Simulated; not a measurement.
## Geometry relaxation, with input and output: CH$_{2}$ClNSi

- system: CH$_{2}$ClNSi
- method: B3LYP/def2-SVP, RKS

The geometry comes from this level: PBE0-D4/def2-TZVP. Figures and captions count atoms from 1; the log counts them from 0 in places.

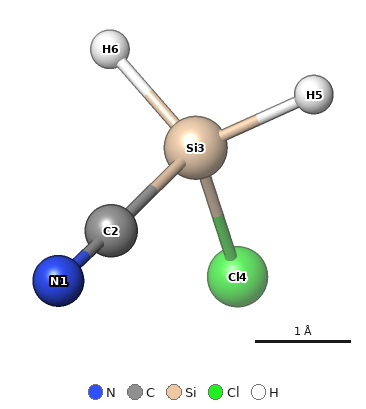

**Figure 1.** The input geometry (ball-and-stick view, seen at an oblique angle; atoms are numbered from 1 in the order of the input).

**The input**
```yaml
crystal:
  periodic: [false, false, false]
  atoms:
    - {symbol: "N", position_ang: [0.718400, -2.181700, 0.871400]}
    - {symbol: C, position_ang: [0.411500, -1.147500, 0.468400]}
    - {symbol: Si, position_ang: [-0.052400, 0.521300, -0.167200]}
    - {symbol: Cl, position_ang: [-1.890800, 0.388400, -1.028300]}
    - {symbol: H, position_ang: [0.951900, 0.912500, -1.173900]}
    - {symbol: H, position_ang: [-0.096700, 1.443000, 0.983200]}
basis:
  gaussian:
    orbitals: def2-SVP
hamiltonian:
  xc: {name: B3LYP}
relax: {}
```

Hardware: 1 thread of Arm Neoverse V1, 112 GiB of memory available, shared host.

Run as:
```bash
dft run run.yaml --threads 1 --pin off --max-ram 3480MiB --events-out events.jsonl --progress --plain --runs-dir runs
```

**What the program printed**
```
The last accepted step is kept in runs//last_step.txt (removed where the run ends without a failure and the disk answers)
Functional definition: B3LYP
  name "B3LYP"
  parameter a0 = 0.2
  parameter ax = 0.72
  parameter ac = 0.81
  exchange = (1 - a0 - ax)*slater_x + ax*b88_x + a0*exact_x
  correlation = (1 - ac)*vwn_rpa_c + ac*lyp_c
780 factors; integrals over basis functions are off by at most 2.4e-4 eV
mean field evaluation 1: about -22949.6375 eV, gradient 3.7e1 eV
mean field evaluation 2: about -22941.7226 eV, gradient 6.7e1 eV
mean field evaluation 4: about -22952.9780 eV, gradient 2.3e0 eV
mean field evaluation 8: about -22953.0130 eV, gradient 1.6e-1 eV
mean field evaluation 16: about -22953.0131 eV, gradient 3.6e-5 eV
mean field -22953.01308638 eV, -843.5076728135 hartree, gradient 3.6e-5 eV, S^2 0.000000; 0 other end points of the search recorded, 0 dependent functions left out
the calculation of the forces begins
reference -22953.01329800 eV, -843.5076805904 hartree; 23, 23 occupied and 51, 51 virtual orbitals, 780 factors
relax step   1: F+E_penalty+E_count = -22953.01308638 eV  Δ(F+E_penalty+E_count) = +0.000e0 eV  max|allowed force component| = 1.072e0 eV/Å  Δτ_max = 0.0000 Å  (25 SCF iters, accepted)
these checks for a lower state are left out or cut short: starts, cluster_reference, orbital_swaps, neighbouring_geometries, increment
780 factors; integrals over basis functions are off by at most 2.5e-4 eV
mean field -22953.02958523 eV, -843.5082791351 hartree, gradient 1.1e-5 eV, S^2 0.000000; 0 other end points of the search recorded, 0 dependent functions left out
the calculation of the forces begins
reference -22953.02979706 eV, -843.5082869195 hartree; 23, 23 occupied and 51, 51 virtual orbitals, 780 factors
relax step   2: F+E_penalty+E_count = -22953.02958523 eV  Δ(F+E_penalty+E_count) = -1.650e-2 eV  max|allowed force component| = 1.958e-1 eV/Å  Δτ_max = 0.0398 Å  (30 SCF iters, accepted)
these checks for a lower state are left out or cut short: starts, cluster_reference, orbital_swaps, neighbouring_geometries, increment
780 factors; integrals over basis functions are off by at most 2.5e-4 eV
mean field -22953.03064840 eV, -843.5083182058 hartree, gradient 9.9e-6 eV, S^2 0.000000; 0 other end points of the search recorded, 0 dependent functions left out
the calculation of the forces begins
reference -22953.03086027 eV, -843.5083259920 hartree; 23, 23 occupied and 51, 51 virtual orbitals, 780 factors
relax step   3: F+E_penalty+E_count = -22953.03064840 eV  Δ(F+E_penalty+E_count) = -1.063e-3 eV  max|allowed force component| = 6.052e-2 eV/Å  Δτ_max = 0.0099 Å  (25 SCF iters, accepted)
these checks for a lower state are left out or cut short: starts, cluster_reference, orbital_swaps, neighbouring_geometries, increment
780 factors; integrals over basis functions are off by at most 2.5e-4 eV
mean field evaluation 32: about -22953.0307 eV, gradient 3.1e-5 eV
mean field -22953.03072871 eV, -843.5083211572 hartree, gradient 6.5e-5 eV, S^2 0.000000; 0 other end points of the search recorded, 0 dependent functions left out
the calculation of the forces begins
reference -22953.03094058 eV, -843.5083289433 hartree; 23, 23 occupied and 51, 51 virtual orbitals, 780 factors
relax step   4: F+E_penalty+E_count = -22953.03072871 eV  Δ(F+E_penalty+E_count) = -8.031e-5 eV  max|allowed force component| = 1.198e-2 eV/Å  Δτ_max = 0.0015 Å  (19 SCF iters, accepted)
these checks for a lower state are left out or cut short: starts, cluster_reference, orbital_swaps, neighbouring_geometries, increment
780 factors; integrals over basis functions are off by at most 2.5e-4 eV
mean field -22953.03073700 eV, -843.5083214618 hartree, gradient 3.1e-5 eV, S^2 0.000000; 0 other end points of the search recorded, 0 dependent functions left out
the calculation of the forces begins
reference -22953.03094887 eV, -843.5083292479 hartree; 23, 23 occupied and 51, 51 virtual orbitals, 780 factors
relax step   5: F+E_penalty+E_count = -22953.03073700 eV  Δ(F+E_penalty+E_count) = -8.289e-6 eV  max|allowed force component| = 4.728e-3 eV/Å  Δτ_max = 0.0005 Å  (20 SCF iters, accepted)
```

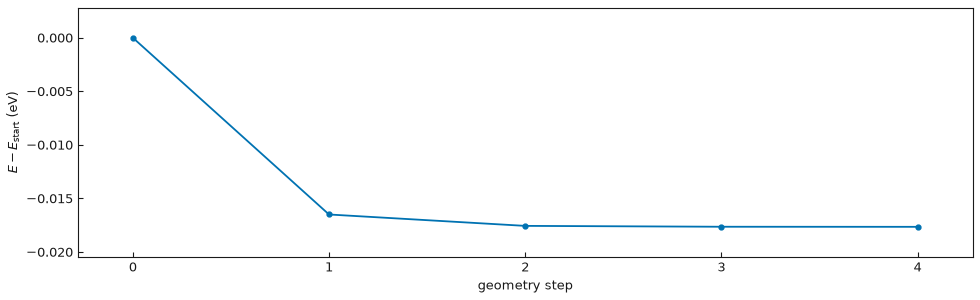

**Figure 2.** Progress of the relaxation, step by step (the first geometry is step 0 here and step 1 in the log).

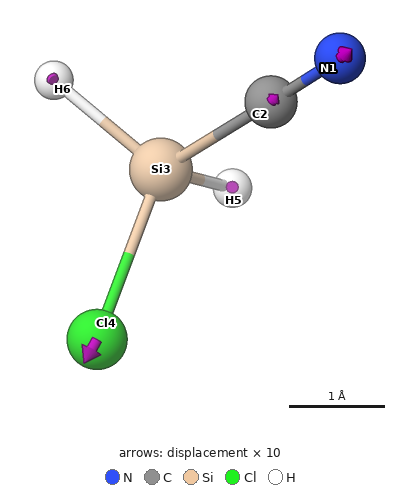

**Figure 3.** The starting structure with the displacements as pink arrows, magnified 10 times (ball-and-stick view, seen at a tilt). The two geometries are laid on each other by the best rigid fit. After 4 geometry steps the energy has fallen by 0.018 eV. The largest force component goes from 1.1 to 0.0047 eV/Å. The atom that moves furthest after the best rigid fit is Cl4 (0.030 Å). Largest moves by element: Cl 0.030 Å, N 0.021 Å, C 0.012 Å, H 0.010 Å, Si 0.004 Å. Among the contacts that change: Si3–Cl4 2.034 → 2.064 Å, C2–Si3 1.845 → 1.859 Å, N1–C2 1.152 → 1.161 Å, Si3–H5 1.475 → 1.480 Å. (Atoms are counted from 1 in the order of the input.)

```
780 factors; integrals over basis functions are off by at most 2.5e-4 eV
mean field -22953.03073700 eV, -843.5083214618 hartree, gradient 3.1e-5 eV, S^2 0.000000; 1 other end points of the search recorded, 0 dependent functions left out
the calculation of the forces begins
reference -22953.03094887 eV, -843.5083292479 hartree; 23, 23 occupied and 51, 51 virtual orbitals, 780 factors
Total energy: -22953.03094887 eV, -843.5083292479 hartree
Atom 0 at     0.726096    -2.199273     0.879600 Å, force    -0.002743    -0.003097    -0.000388 eV/Å
Atom 1 at     0.418496    -1.155934     0.473832 Å, force     0.004349     0.004728     0.000677 eV/Å
Atom 2 at    -0.051451     0.524822    -0.167718 Å, force    -0.001119    -0.001439    -0.000103 eV/Å
Atom 3 at    -1.916421     0.395237    -1.042405 Å, force    -0.000216    -0.000120    -0.000074 eV/Å
Atom 4 at     0.958011     0.919867    -1.175762 Å, force    -0.000127    -0.000030    -0.000088 eV/Å
Atom 5 at    -0.092830     1.451281     0.986053 Å, force    -0.000144    -0.000043    -0.000023 eV/Å
Dipole moment:     0.023988     0.593700    -0.134217 e Å
```

**Trajectory as extended XYZ (Å, eV, eV/Å), 5 frames, from step=1 to step=5**
```
6
Properties=species:S:1:pos:R:3:forces:R:3 step=1 energy=-22953.01309
N     0.7184   -2.1817    0.8714    0.3069  -1.0718   0.4125
C     0.4115   -1.1475    0.4684   -0.1950   0.7948  -0.2897
Si   -0.0524    0.5213   -0.1672    0.3316   0.1757   0.1162
Cl   -1.8908    0.3884   -1.0283   -0.5629  -0.0250  -0.2672
H     0.9519    0.9125   -1.1739    0.0938   0.0458  -0.0564
H    -0.0967    1.4430    0.9832    0.0256   0.0805   0.0847
6
Properties=species:S:1:pos:R:3:forces:R:3 step=2 energy=-22953.02959
N     0.7299   -2.1951    0.8803   -0.0273   0.0864  -0.0342
C     0.4179   -1.1528    0.4728    0.0334  -0.1958   0.0639
Si   -0.0553    0.5206   -0.1685   -0.0625   0.0990  -0.0547
Cl   -1.9247    0.3975   -1.0469    0.1013   0.0018   0.0487
H     0.9602    0.9183   -1.1682   -0.0084  -0.0030  -0.0412
H    -0.0861    1.4474    0.9841   -0.0366   0.0116   0.0175
6
Properties=species:S:1:pos:R:3:forces:R:3 step=3 energy=-22953.03065
N     0.7264   -2.1988    0.8796   -0.0134   0.0268  -0.0129
C     0.4180   -1.1556    0.4735    0.0285  -0.0605   0.0283
Si   -0.0501    0.5237   -0.1668   -0.0401   0.0403  -0.0294
Cl   -1.9160    0.3961   -1.0424    0.0130  -0.0024   0.0069
H     0.9574    0.9195   -1.1765    0.0051  -0.0017   0.0052
H    -0.0938    1.4512    0.9861    0.0068  -0.0025   0.0018
6
Properties=species:S:1:pos:R:3:forces:R:3 step=4 energy=-22953.03073
N     0.7262   -2.1991    0.8796   -0.0032  -0.0050  -0.0001
C     0.4182   -1.1559    0.4737    0.0091  -0.0019   0.0045
Si   -0.0511    0.5245   -0.1675   -0.0120   0.0086  -0.0079
Cl   -1.9163    0.3953   -1.0424    0.0034  -0.0002   0.0017
H     0.9579    0.9198   -1.1759    0.0013  -0.0007   0.0011
H    -0.0930    1.4513    0.9860    0.0015  -0.0008   0.0007
6
Properties=species:S:1:pos:R:3:forces:R:3 step=5 energy=-22953.03074
N     0.7261   -2.1993    0.8796   -0.0027  -0.0031  -0.0004
C     0.4185   -1.1559    0.4738    0.0043   0.0047   0.0007
Si   -0.0515    0.5248   -0.1677   -0.0011  -0.0014  -0.0001
Cl   -1.9164    0.3952   -1.0424   -0.0002  -0.0001  -0.0001
H     0.9580    0.9199   -1.1758   -0.0001   0.0000  -0.0001
H    -0.0928    1.4513    0.9861   -0.0001   0.0000   0.0000
```

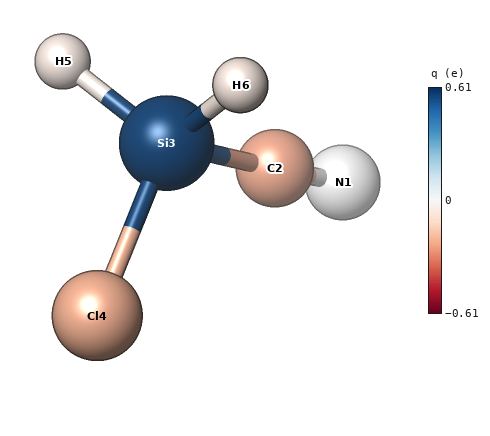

**Figure 4.** Mulliken charges, as the colour of each atom (ball-and-stick view, seen at a tilt; atoms are numbered from 1 in the order of the input). By element: N 0.00, C −0.26, Si +0.58, Cl −0.21 and H −0.05 e.

**Key numbers**

| quantity | value |
| --- | --- |
| outcome | converged |
| total energy | −843.508329 hartree |
| basis functions | 74 |
| largest force | 0.006 eV/Å |
| SCF solution under orbital rotations | stable |
| dipole moment | 2.93 D |
| wall time | 18 s |
| peak memory | 0.16 GiB |
